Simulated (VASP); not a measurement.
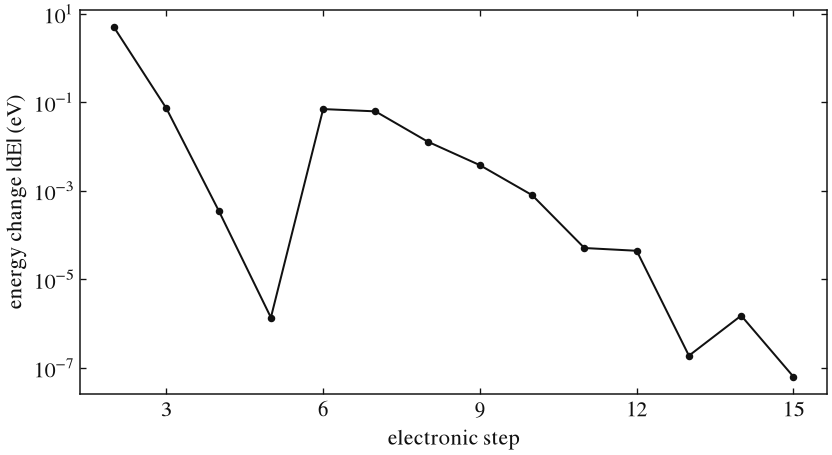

The plot shows the electronic steps of a calculation: energy change |dE|.

LiH (2 atoms in the cell), run with VASP.

INCAR
```
ENCUT = 520.000000
SIGMA = 0.010000
EDIFF = 1.00e-07
ALGO = Normal
METAGGA = R2SCAN
PREC = Accurate
IBRION = -1
ISIF = 2
ISMEAR = 0
NBANDS = 9
NSW = 0
LASPH = .TRUE.
LCHARG = .FALSE.
LWAVE = .FALSE.
LREAL = .FALSE.
ISPIN = 2
MAGMOM = 0.5 0.5
NELM = 86
```

KPOINTS
```
KPOINTS created by Atomic Simulation Environment
0
Gamma
10 10 10
0 0 0
```

POSCAR
```
Li H
 1.0000000000000000
     0.0000000000000000    2.0029948411000000    2.0130098152999998
     2.0029948411000000    0.0000000000000000    2.0130098152999998
     2.0029948411000000    2.0029948411000000    0.0000000000000000
 Li  H
   1   1
Cartesian
  0.0000000000000000  0.0000000000000000  0.0000000000000000
  2.0029948411000000  2.0029948411000000  2.0130098152999998
```

**How did this run end?**

The run converged; it took 15 steps. The energy change falls unevenly and jumps up by a factor of two or more twice on the way down, most sharply at step 6 (by about 5 orders of magnitude). The jump at step 6 comes where the charge density, held fixed for the first 5 steps, starts to be updated.

The VASP run behind this (2 atoms in its input) took 83 s on one MPI rank of Intel Xeon Platinum 8488C. Command: `mpirun -np 1 vasp_std`. The host was shared, so the time is rough.
